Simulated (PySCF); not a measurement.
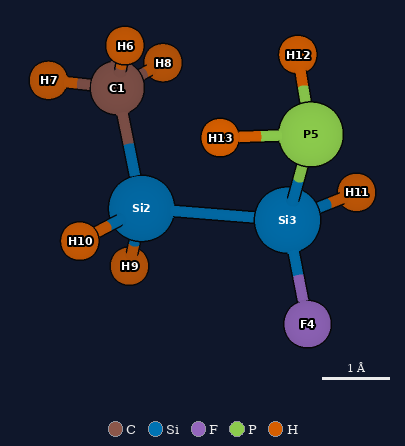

Figure 1. The input geometry of the first run (ball-and-stick view, seen at a tilt; atoms are numbered from 1 in the order of the input). Bond lengths as drawn: C–H 1.10 Å, C–Si 1.89 Å, F–Si 1.64 Å, H–P 1.43 Å, H–Si 1.50 Å, P–Si 2.26 Å and Si–Si 2.34 Å.

# What a change does: NMR shielding calculation on CH8FPSi2

System: CH8FPSi2.
Method of the first run: GIAO PBE0/6-31G* NMR shielding, non-relativistic, gas phase (PySCF 2.14.0).

The geometry comes from this level: PBE0-D3(BJ)/def2-SVP. Text and figures count atoms from 1; the logs count them from 0 in places.

**Input, the first run**
```
{"job": {"kind": "nmr", "xc": "PBE0", "basis": "6-31G*", "pop": true}, "charge": 0, "multiplicity": 1}
C      1.773172     0.487592     0.433087
Si     0.744479    -0.090712    -1.037093
Si    -1.259285    -1.016875    -0.255299
F     -2.179518    -1.468980    -1.530293
P     -2.465968     0.431017     0.997708
H      1.221597     1.233611     1.025277
H      2.711772     0.948609     0.089663
H      2.028996    -0.355415     1.092563
H      1.505532    -1.084370    -1.857947
H      0.387968     1.069954    -1.913614
H     -1.042893    -2.225513     0.598873
H     -1.448345     0.451198     2.004200
H     -1.970362     1.602297     0.344250
```

The first line tells a small driver script what to run in PySCF; the rest is the geometry in Å.

Command:
```bash
OMP_NUM_THREADS=1 python <driver script> task.json out
```

Hardware: 1 CPU thread, shared host.

**Output (the first run)**
```
coarse grid: 12008 points
cycle   1  E = -1062.5592497198  dE =  1.060e-02  |g| = 6.037e-01  |ddm| = 3.035e+00
cycle   2  E = -1062.4717146972  dE =  8.754e-02  |g| = 9.444e-01  |ddm| = 1.481e+00
cycle   3  E = -1062.6310091159  dE = -1.593e-01  |g| = 7.410e-02  |ddm| = 9.549e-01
cycle   4  E = -1062.6321246853  dE = -1.116e-03  |g| = 2.738e-02  |ddm| = 9.226e-02
cycle   5  E = -1062.6323215434  dE = -1.969e-04  |g| = 3.951e-03  |ddm| = 2.996e-02
cycle   6  E = -1062.6323274521  dE = -5.909e-06  |g| = 8.559e-04  |ddm| = 7.557e-03
final grid: 101568 points
cycle   7  E = -1062.5797810504  dE = -1.121e-05  |g| = 5.517e-03  |ddm| = 2.002e-02
cycle   8  E = -1062.5797781117  dE =  2.939e-06  |g| = 6.509e-03  |ddm| = 1.327e-02
cycle   9  E = -1062.5797901334  dE = -1.202e-05  |g| = 3.935e-04  |ddm| = 6.799e-03
cycle  10  E = -1062.5797901775  dE = -4.405e-08  |g| = 1.104e-04  |ddm| = 6.061e-04
cycle  11  E = -1062.5797901793  dE = -1.796e-09  |g| = 4.305e-05  |ddm| = 1.316e-04
cycle  12  E = -1062.5797901797  dE = -3.724e-10  |g| = 7.898e-06  |ddm| = 4.818e-05
converged SCF energy = -1062.5797901797

GIAO shielding tensors (ppm)
atom      isotropic    diamagn.    paramagn.     s11        s22        s33       span
  0 C      204.218     251.633     -47.415    198.616    204.454    209.583     10.967
  1 Si     460.646     882.343    -421.696    444.753    449.181    488.005     43.252
  2 Si     359.948     877.288    -517.340    273.222    342.790    463.831    190.609
  3 F      411.936     463.839     -51.903    379.210    412.162    444.436     65.226
  4 P      589.196     967.491    -378.295    537.821    588.799    640.968    103.147
  5 H       32.053      31.375       0.678     26.976     30.898     38.286     11.310
  6 H       31.656      29.066       2.589     26.777     28.490     39.701     12.924
  7 H       32.037      30.519       1.518     27.586     29.552     38.973     11.387
  8 H       27.724      29.626      -1.903     24.351     25.757     33.063      8.712
  9 H       27.853      30.456      -2.603     25.111     25.958     32.489      7.378
 10 H       25.692      29.196      -3.504     23.085     24.660     29.330      6.244
 11 H       30.535      31.735      -1.200     26.463     28.195     36.947     10.484
 12 H       29.786      31.543      -1.757     25.814     27.710     35.834     10.019
```

The input of the second run differs as follows (lines with − go, lines with + come):
```diff
-"basis": "6-31G*"
+"basis": "def2-SVP"
```

How does the second run compare with the first run?

The total energy of the second run is 211.3 kcal/mol higher, which measures the change of settings and not a stability. The HOMO goes from −7.26 to −7.34 eV. The dipole moment goes from 2.87 to 2.77 D. Of all shieldings, the largest change is that of P5, by +26.9 ppm. The number of SCF iterations is the same. The basis functions go from 98 to 122.

**Output (the second run)**
```
coarse grid: 12008 points
cycle   1  E = -1062.0485169429  dE = -2.866e-02  |g| = 5.901e-01  |ddm| = 3.265e+00
cycle   2  E = -1061.9620679983  dE =  8.645e-02  |g| = 9.287e-01  |ddm| = 1.392e+00
cycle   3  E = -1062.1168906474  dE = -1.548e-01  |g| = 6.701e-02  |ddm| = 8.816e-01
cycle   4  E = -1062.1177271067  dE = -8.365e-04  |g| = 2.953e-02  |ddm| = 8.992e-02
cycle   5  E = -1062.1179579363  dE = -2.308e-04  |g| = 3.307e-03  |ddm| = 3.079e-02
cycle   6  E = -1062.1179617537  dE = -3.817e-06  |g| = 9.455e-04  |ddm| = 6.318e-03
final grid: 101568 points
cycle   7  E = -1062.2430930676  dE = -1.193e-05  |g| = 5.194e-03  |ddm| = 2.537e-02
cycle   8  E = -1062.2430900694  dE =  2.998e-06  |g| = 6.151e-03  |ddm| = 1.269e-02
cycle   9  E = -1062.2431008737  dE = -1.080e-05  |g| = 3.229e-04  |ddm| = 6.741e-03
cycle  10  E = -1062.2431009032  dE = -2.950e-08  |g| = 9.287e-05  |ddm| = 5.550e-04
cycle  11  E = -1062.2431009047  dE = -1.476e-09  |g| = 3.860e-05  |ddm| = 1.184e-04
cycle  12  E = -1062.2431009050  dE = -2.703e-10  |g| = 7.012e-06  |ddm| = 4.367e-05
converged SCF energy = -1062.2431009050

GIAO shielding tensors (ppm)
atom      isotropic    diamagn.    paramagn.     s11        s22        s33       span
  0 C      204.408     248.663     -44.255    198.319    204.966    209.937     11.618
  1 Si     473.556     881.957    -408.401    454.349    460.087    506.231     51.881
  2 Si     374.136     879.157    -505.021    285.035    363.588    473.785    188.751
  3 F      406.035     463.381     -57.346    364.025    408.774    445.307     81.282
  4 P      616.144     965.033    -348.889    559.321    623.834    665.276    105.956
  5 H       31.493      31.921      -0.428     26.424     30.228     37.826     11.403
  6 H       31.038      28.762       2.276     26.301     27.681     39.132     12.831
  7 H       31.481      30.795       0.686     27.069     28.826     38.549     11.480
  8 H       27.158      29.586      -2.429     23.844     25.134     32.496      8.653
  9 H       27.418      30.505      -3.087     24.746     25.495     32.012      7.266
 10 H       25.338      29.619      -4.281     22.860     24.477     28.676      5.816
 11 H       30.178      31.227      -1.049     25.984     27.845     36.706     10.722
 12 H       29.477      31.163      -1.686     25.547     27.432     35.451      9.904
```

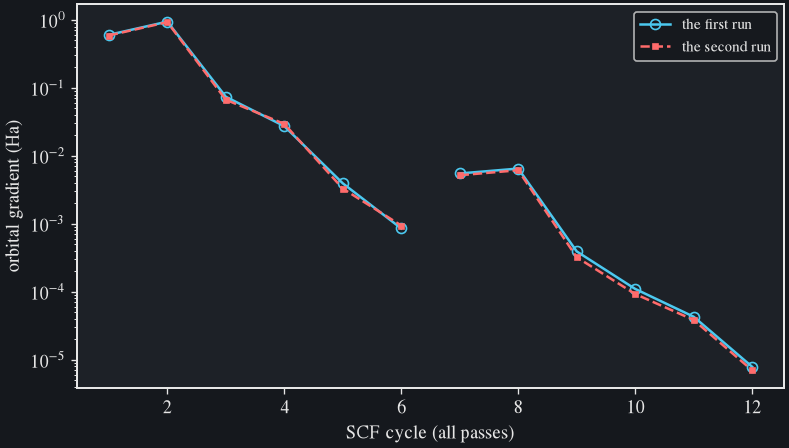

Figure 2. Convergence of the two runs: orbital gradient against the SCF cycle. A break in a curve parts two SCF passes (coarse and final grid). The first run takes 12 cycles in all, and the second run takes 12.

**The two runs side by side**

| quantity | the first run | the second run |
| --- | --- | --- |
| outcome | converged | converged |
| total energy (hartree) | −1062.579790 | −1062.243101 |
| HOMO (eV) | −7.26 | −7.34 |
| LUMO (eV) | −0.36 | −0.37 |
| dipole moment (D) | 2.87 | 2.77 |
| shielding of Si2 (ppm) | 460.6 | 473.6 |
| shielding of Si3 (ppm) | 359.9 | 374.1 |
| shielding of F4 (ppm) | 411.9 | 406.0 |
| shielding of P5 (ppm) | 589.2 | 616.1 |
| shielding of H6 (ppm) | 32.1 | 31.5 |
| shielding of H7 (ppm) | 31.7 | 31.0 |
| shielding of H9 (ppm) | 27.7 | 27.2 |
| SCF iterations | 12 | 12 |
| basis functions | 98 | 122 |
| wall time (shared host) | 8.5 s | 9.8 s |

Hardware used for the timed runs behind this: one thread of Arm Neoverse V2. The machines were shared with other jobs.
